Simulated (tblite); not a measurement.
## Dissociation calculation, with input and output: B2N2H6

- system: B2N2H6
- method: IPEA1-xTB, R-SCC (tblite 0.8.0)

The geometry comes from this level: GFN2-xTB.

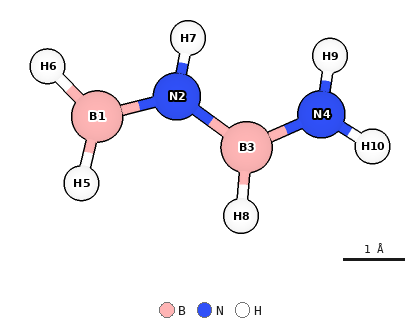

*The structure as given in the input (ball-and-stick view, seen at a tilt; atoms are numbered from 1 in the order of the input).*

Bond lengths as drawn: B–H 1.17 Å, B–N 1.39 to 1.43 Å and H–N 1.00 to 1.01 Å.

**The input (script.py)**
```python
# IPEA1-xTB bond snapping energies
import json
import numpy as np
from tblite.interface import Calculator
from tblite.interface import symbols_to_numbers

symbols = list(map(str, np.loadtxt("input.xyz", skiprows=2, usecols=0, dtype=str, ndmin=1)))
numbers = np.array(symbols_to_numbers(symbols))
positions = np.loadtxt("input.xyz", skiprows=2, usecols=(1, 2, 3), ndmin=2) / 0.52917721

def run(atoms, charge, uhf):
    tb = Calculator("IPEA1-xTB", numbers[atoms], positions[atoms], charge=charge, uhf=uhf)
    tb.set("verbosity", 0)
    return tb.singlepoint()

sp = run(list(range(len(numbers))), 0, 0)
a, b = [2, 3, 7, 8, 9], [0, 1, 4, 5, 6]  # atoms on either side of the bond
channels = [[0, 1, 0, 1], [1, 0, -1, 0], [-1, 0, 1, 0]]  # charge and unpaired electrons of a, then of b
print(f"whole molecule: E = {sp.get('energy'):.8f} Eh")
print("fragment a:", " ".join(symbols[i] for i in a), "  fragment b:", " ".join(symbols[i] for i in b))
de = []
for qa, na, qb, nb in channels:
    ea, eb = run(a, qa, na).get("energy"), run(b, qb, nb).get("energy")
    de.append(float(ea + eb - sp.get("energy")))
    print(f"a({qa:+d}, {na}) + b({qb:+d}, {nb}): E(a) = {ea:.6f}, E(b) = {eb:.6f} Eh, snapping energy {de[-1] * 627.5095:.3f} kcal/mol")
out = {k: np.asarray(sp.get(k)).tolist() for k in ("energy", "gradient", "charges", "dipole", "orbital-energies", "orbital-occupations")}
out.update(symbols=symbols, positions=(positions * 0.529177210903).tolist(), snap=de)
json.dump(out, open("results.json", "w"))
```

**File input.xyz**
```
10

B      0.874920     0.241900    -1.671920
N      0.461410     0.327170    -0.342630
B     -0.551100    -0.429930     0.335990
N     -0.812530    -0.173510     1.679320
H      0.362140    -0.536230    -2.380010
H      1.727930     0.950810    -2.058700
H      0.928840     1.014010     0.235390
H     -1.154330    -1.256040    -0.228670
H     -0.328850     0.525090     2.218930
H     -1.508440    -0.663270     2.212290
```

Machine: 1 thread of Intel Xeon @ 2.50GHz (Skylake/Cascade Lake), 189 GiB of memory available, shared host.

Launch command:
```bash
python script.py
```

**Output**
```
whole molecule: E = -14.31272819 Eh
fragment a: B N H H H   fragment b: B N H H H
a(+0, 1) + b(+0, 1): E(a) = -6.981842, E(b) = -6.998295 Eh, snapping energy 208.705 kcal/mol
a(+1, 0) + b(-1, 0): E(a) = -6.505915, E(b) = -7.325393 Eh, snapping energy 302.096 kcal/mol
a(-1, 0) + b(+1, 0): E(a) = -7.198651, E(b) = -6.410881 Eh, snapping energy 441.263 kcal/mol
```

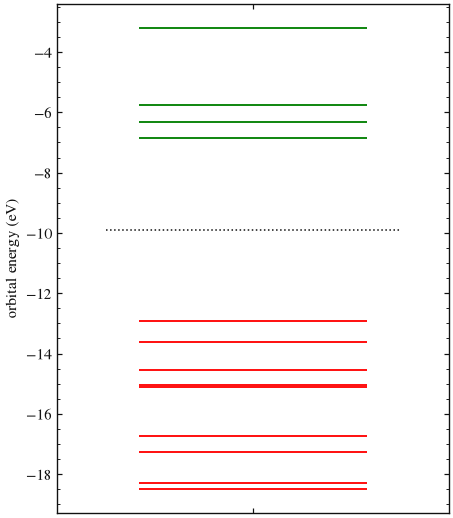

*Orbital energies near the frontier; the dotted line parts filled from empty levels, and levels within 0.02 eV of each other stand side by side.*

Highest filled −12.93 eV, lowest empty −6.86 eV, 6.07 eV apart.

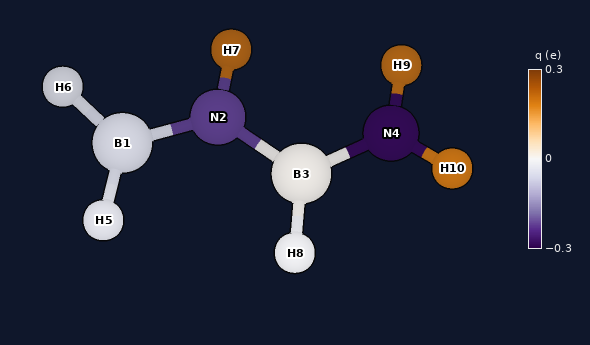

*Mulliken charges, as the colour of each atom (ball-and-stick view, seen at a tilt; atoms are numbered from 1 in the order of the input).*

By element: B −0.04 to +0.01, N −0.29 to −0.22 and H −0.02 to +0.20 e.

**Results in brief**

```json
{"quantity": "outcome", "value": "converged"}
{"quantity": "total energy", "value": "−14.312728 hartree"}
{"quantity": "basis functions", "value": "32"}
{"quantity": "largest force", "value": "1.381 eV/Å"}
{"quantity": "HOMO", "value": "−12.93 eV"}
{"quantity": "LUMO", "value": "−6.86 eV"}
{"quantity": "dipole moment", "value": "4.86 D"}
{"quantity": "wall time", "value": "0.69 s"}
{"quantity": "peak memory", "value": "0.067 GiB"}
```
